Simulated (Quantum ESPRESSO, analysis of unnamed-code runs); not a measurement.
# N_C in C (Fd-3m): configuration coordinates (+1/0) (Quantum ESPRESSO), part 2 of 2

How strongly does a change of charge (+1/0) at N_C couple to the lattice of C (Fd-3m)? Model: a cell of 64 host atoms with 1 C taken out and 1 N put in.

Quantum ESPRESSO 7.5; Quantum ESPRESSO plane-wave DFT, LDA-PW92, JTH 2.0 LDA potentials; two charge states of a defect supercell and the line between their minima.

So far: Starting point; Relaxation at charge +1.

## (3) Relaxation at charge 0

Level of this step: Quantum ESPRESSO plane-wave DFT, LDA-PW92, JTH 2.0 LDA potentials; relaxation of all atoms of a defect supercell at fixed charge in a uniform background (Quantum ESPRESSO).

The state with one electron more starts from the ideal cell with other random displacements.

Input file pw.in:

```
&CONTROL
  calculation = 'relax'
  prefix = 'pwscf'
  outdir = './tmp'
  pseudo_dir = './pseudo'
  tprnfor = .true.
  disk_io = 'low'
  nstep = 90
  forc_conv_thr = 0.00047
  etot_conv_thr = 0.0001
/
&SYSTEM
  ibrav = 0
  nat = 64
  ntyp = 2
  ecutwfc = 40
  ecutrho = 240
  nbnd = 137
  occupations = 'smearing'
  smearing = 'fd'
  degauss = 0.00073499
  nspin = 2
  starting_magnetization(1) = 0.125
  starting_magnetization(2) = 0.1
  tot_magnetization = 1
  nosym = .true.
/
&ELECTRONS
  conv_thr = 6d-08
  electron_maxstep = 100
  mixing_beta = 0.3
/
&IONS
  ion_dynamics = 'bfgs'
/
ATOMIC_SPECIES
C     12.0110 C.LDA_PW-JTH.UPF
N     14.0070 N.LDA_PW-JTH.UPF
CELL_PARAMETERS angstrom
   7.0600056622    0.0000000000    0.0000000000
   0.0000000000    7.0600056622    0.0000000000
   0.0000000000    0.0000000000    7.0600056622
ATOMIC_POSITIONS crystal
C      0.0020533563   -0.0002989553    0.0011513104
C      0.0016602884    0.2517659712    0.2519576120
[... 13 atom lines left out ...]
C      0.3748098699    0.3749701918    0.6219195553
[... 6 atom lines left out ...]
C      0.3751019813    0.6248864127    0.3750815869
[... 4 atom lines left out ...]
C      0.2531028448    0.7490150495    0.5016396329
[... 9 atom lines left out ...]
C      0.6237689980    0.3736508542    0.3784051779
[... 18 atom lines left out ...]
N      0.5010698027    0.5039749453    0.5012577305
[... 3 atom lines left out ...]
C      0.6242110165    0.6235579226    0.6263530600
[... 2 atom lines left out ...]
C      0.8725534315    0.8752472135    0.6225547183
K_POINTS gamma
```

Command:

```
$ OMP_NUM_THREADS=1 mpirun -n 4 pw.x -in pw.in > pw.out
```

What it wrote:

```text
[shortened: banners, details of potentials and solvers, and blank lines are left out]
[banner, memory and clock lines left out]
     file C.LDA_PW-JTH.UPF: wavefunction(s)  0S 2P 0P renormalized
     file N.LDA_PW-JTH.UPF: wavefunction(s)  0S 0P renormalized
     gamma-point specific algorithms are used
     bravais-lattice index     =            0
     lattice parameter (alat)  =      13.3415  a.u.
     unit-cell volume          =    2374.7164 (a.u.)^3
     number of atoms/cell      =           64
     number of atomic types    =            2
     number of electrons       =       257.00 (up: 129.00, down: 128.00)
     number of Kohn-Sham states=          137
     kinetic-energy cutoff     =      40.0000  Ry
     charge density cutoff     =     240.0000  Ry
     scf convergence threshold =      6.0E-08
     mixing beta               =       0.3000
     number of iterations used =            8  plain     mixing
     energy convergence thresh.=      1.0E-04
     force convergence thresh. =      4.7E-04
     Exchange-correlation= SLA PW NOGX NOGC
                           (   1   4   0   0   0   0   0)
     nstep                     =           90
     crystal axes: (cart. coord. in units of alat)
               a(1) = (   1.000000   0.000000   0.000000 )
               a(2) = (   0.000000   1.000000   0.000000 )
               a(3) = (   0.000000   0.000000   1.000000 )
     PseudoPot. # 1 for C  read from file:
     C.LDA_PW-JTH.UPF
     Pseudo is Projector augmented-wave + core cor, Zval =  4.0
     Shape of augmentation charge: SINC**2
     PseudoPot. # 2 for N  read from file:
     N.LDA_PW-JTH.UPF
[...]
number of bfgs steps    =   6
     energy             old  =   -1149.5483974900 Ry
     energy             new  =   -1149.5484301271 Ry
     CASE: energy            _new < energy            _old
     new trust radius        =       0.0017087308 bohr
[...]
ATOMIC_POSITIONS (crystal)
C                0.0000353714       -0.0002679753       -0.0001067094
[...]
Self-consistent Calculation
     iteration #  1     ecut=    40.00 Ry     beta= 0.30
     total energy              =   -1149.54843877 Ry
     estimated scf accuracy    <       0.00000374 Ry
     total magnetization       =     1.00 Bohr mag/cell
[...]
iteration #  6     ecut=    40.00 Ry     beta= 0.30
[...]
k = 0.0000 0.0000 0.0000 (  5066 PWs)   bands (ev):
    -8.3392  -6.7597  -5.7849  -5.7834  -5.7825  -5.6859  -5.6856  -4.4578
[...]
k = 0.0000 0.0000 0.0000 (  5066 PWs)   bands (ev):
    -8.2852  -6.6776  -5.7539  -5.7537  -5.7533  -5.6706  -5.6703  -4.4161
[...]
the spin up/dw Fermi energies are    17.4733   15.1559 ev
!    total energy              =   -1149.54843885 Ry
[...]
estimated scf accuracy    <          5.5E-10 Ry
[...]
total magnetization       =     1.00 Bohr mag/cell
     absolute magnetization    =     1.05 Bohr mag/cell
     convergence has been achieved in   6 iterations
     Forces acting on atoms (cartesian axes, Ry/au):
     atom    1 type  1   force =     0.00000583    0.00007091    0.00000362
[...]
Total force =     0.001514     Total SCF correction =     0.000023
[...]
bfgs converged in   8 scf cycles and   7 bfgs steps
[...]
End of BFGS Geometry Optimization
     Final energy             =   -1149.5484388508 Ry
[...]
ATOMIC_POSITIONS (crystal)
C                0.0000353714       -0.0002679753       -0.0001067094
```

Step by step:

```
step  energy less that of the first step (eV)
   0                                   0.0000
   1                                  -1.0276
   2                                  -1.1756
   3                                  -1.1908
   4                                  -1.1964
   5                                  -1.1979
   6                                  -1.1983
   7                                  -1.1984
```

The atoms that moved most (Å):

```
atom      dx      dy      dz  length
 C38   0.040  -0.022  -0.055   0.071
 C16  -0.024  -0.024   0.048   0.059
 C20   0.030   0.047   0.008   0.056
 C61   0.027   0.032   0.014   0.044
 C23  -0.026   0.026  -0.024   0.044
  C5  -0.028  -0.024   0.016   0.040
 C46   0.014  -0.008  -0.037   0.040
 C15  -0.032   0.019  -0.014   0.040
```

Levels next to the filling edge at the end (bands from 1, the run's own zero):

```
spin  band  energy (eV)  filled by count
  up   125       10.832              yes
  up   126       13.606              yes
  up   127       13.607              yes
  up   128       13.610              yes
  up   129       17.044              yes
  up   130       17.888               no
  up   131       17.935               no
  up   132       17.951               no
  up   133       18.189               no
  up   134       18.189               no
down   124       10.845              yes
down   125       10.847              yes
down   126       13.626              yes
down   127       13.627              yes
down   128       13.629              yes
down   129       17.182               no
down   130       17.946               no
down   131       17.988               no
down   132       18.002               no
down   133       18.209               no
```

First to last step the energy falls by 1.198 eV; the largest move, 0.07 Å, is that of C38.

## (4) Single points along the line

The straight line between the two minima reduces the change of structure to one coordinate; points past both ends test how harmonic the wells are.

R(λ) = R₀ + λ (R₁ − R₀), centre of mass held: λ = 0 is the minimum of charge 0, λ = 1 that of charge +1. One of the runs, charge +1 at λ = 0:

Input file pw.in:

```
&CONTROL
  calculation = 'scf'
  prefix = 'pwscf'
  outdir = './tmp'
  pseudo_dir = './pseudo'
  tprnfor = .true.
  disk_io = 'low'
/
&SYSTEM
  ibrav = 0
  nat = 64
  ntyp = 2
  ecutwfc = 40
  ecutrho = 240
  nbnd = 136
  occupations = 'smearing'
  smearing = 'fd'
  degauss = 0.00073499
  tot_charge = 1
  nosym = .true.
/
&ELECTRONS
  conv_thr = 6d-08
  electron_maxstep = 100
  mixing_beta = 0.5
  startingpot = 'file'
  startingwfc = 'file'
/
ATOMIC_SPECIES
C     12.0110 C.LDA_PW-JTH.UPF
N     14.0070 N.LDA_PW-JTH.UPF
CELL_PARAMETERS angstrom
   7.0600056622    0.0000000000    0.0000000000
   0.0000000000    7.0600056622    0.0000000000
   0.0000000000    0.0000000000    7.0600056622
ATOMIC_POSITIONS crystal
C      0.0000353714   -0.0002679753   -0.0001067094
C      0.0000960755    0.2497729266    0.2499111459
[... 13 atom lines left out ...]
C      0.3714008369    0.3715483532    0.6287085654
[... 6 atom lines left out ...]
C      0.3713784463    0.6285726599    0.3716833004
[... 14 atom lines left out ...]
C      0.6294742896    0.3704834755    0.3706695971
[... 18 atom lines left out ...]
N      0.4997235744    0.5003028563    0.5004919979
[... 2 atom lines left out ...]
C      0.7493068734    0.7490944365    0.4994240475
C      0.6280030598    0.6281361058    0.6283188659
[... 2 atom lines left out ...]
C      0.8749774768    0.8747223189    0.6251201162
K_POINTS gamma
```

What it wrote:

```text
[shortened: banners, details of potentials and solvers, and blank lines are left out]
[banner, memory and clock lines left out]
     file C.LDA_PW-JTH.UPF: wavefunction(s)  0S 2P 0P renormalized
     file N.LDA_PW-JTH.UPF: wavefunction(s)  0S 0P renormalized
     gamma-point specific algorithms are used
     bravais-lattice index     =            0
     lattice parameter (alat)  =      13.3415  a.u.
     unit-cell volume          =    2374.7164 (a.u.)^3
     number of atoms/cell      =           64
     number of atomic types    =            2
     number of electrons       =       256.00
     number of Kohn-Sham states=          136
     kinetic-energy cutoff     =      40.0000  Ry
     charge density cutoff     =     240.0000  Ry
     scf convergence threshold =      6.0E-08
     mixing beta               =       0.5000
     number of iterations used =            8  plain     mixing
     Exchange-correlation= SLA PW NOGX NOGC
                           (   1   4   0   0   0   0   0)
[...]
./tmp/pwscf.save/charge-density
     Checking if some PAW data can be deallocated...
     Self-consistent Calculation
     iteration #  1     ecut=    40.00 Ry     beta= 0.50
     total energy              =   -1150.70273905 Ry
     estimated scf accuracy    <       0.30272058 Ry
     iteration #  2     ecut=    40.00 Ry     beta= 0.50
[...]
total energy              =   -1150.79704997 Ry
     estimated scf accuracy    <       0.00000046 Ry
     iteration #  8     ecut=    40.00 Ry     beta= 0.50
[...]
k = 0.0000 0.0000 0.0000 (  5066 PWs)   bands (ev):
    -8.4656  -6.9069  -5.7871  -5.7791  -5.7765  -5.6304  -5.6300  -4.4480
[...]
the Fermi energy is    15.1630 ev
!    total energy              =   -1150.79705001 Ry
[...]
estimated scf accuracy    <       0.00000004 Ry
[...]
convergence has been achieved in   8 iterations
     Forces acting on atoms (cartesian axes, Ry/au):
     atom    1 type  1   force =     0.00002892    0.00002687   -0.00004000
[...]
Total force =     0.136412     Total SCF correction =     0.000363
```

Energies over each state's relaxed minimum (eV):

```
   λ  Q (amu½ Å)  charge +1  charge 0
-0.4      -0.116     0.2694    0.0199
   0       0.000     0.1392    0.0000
 0.5       0.145     0.0354    0.0310
   1       0.291     0.0000    0.1263
 1.4       0.407     0.0233    0.2506
```

## (5) Configuration-coordinate diagram

Each curve is fitted by a parabola E = ½ Ω² Q² through its minimum; S = relaxation energy / ħΩ.

ΔQ = 0.291 amu½ Å, ΔR = 0.084 Å, modal mass 12.0 amu.

```
    state  ħΩ (meV)  relaxation energy (eV)     S  largest miss (meV)
charge +1     116.8                   0.139  1.19                 1.3
 charge 0     112.3                   0.126  1.12                 1.2
```

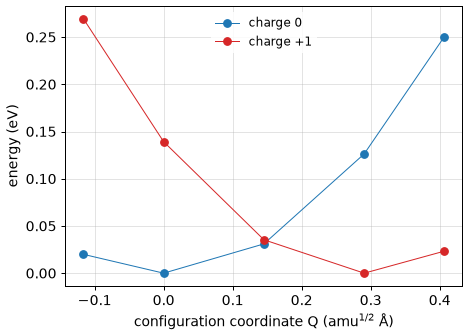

The computed points of both states, each from its own minimum.

## (6) What came out

```
ΔQ                                 : 0.29 amu½ Å
relaxation energy of charge plus 1 : 0.14 eV
relaxation energy of charge 0      : 0.13 eV
Huang–Rhys factor of charge 0      : 1.1
```

The change of charge moves the atoms by ΔQ = 0.29 amu½ Å, and the cell's lattice takes up 0.14 eV (charge +1) and 0.13 eV (charge 0). From the minimum of charge 0 to that of charge +1 the largest moves are 0.03 to 0.05 Å, by 4 C atoms, 1.6 Å from the defect's centre. These are differences at fixed charge from uncorrected cell energies; ions beyond the cell can't answer, so in an ionic host they are too small. No level is placed here, since that needs the host's edges and a correction. Limits: one start from small random displacements, which can miss a deeper distorted minimum; one cell of 64 atoms at the zone centre, images 7.1 Å apart; that one point can miss the host's band edges, so a level near an edge may be bound by the sampling alone; LDA-PW92 makes the gap too small and tends to spread out bound carriers.

[Logs are printed without paths, hosts, clocks, repeated set-up lines and the standing remarks that a program may print on its own settings, such as how far it seeks lower states.]

[Hosts, paths, dates, database ids (printed as entryN), source tags and the programs' standing remarks are cut or masked in the printed files.]
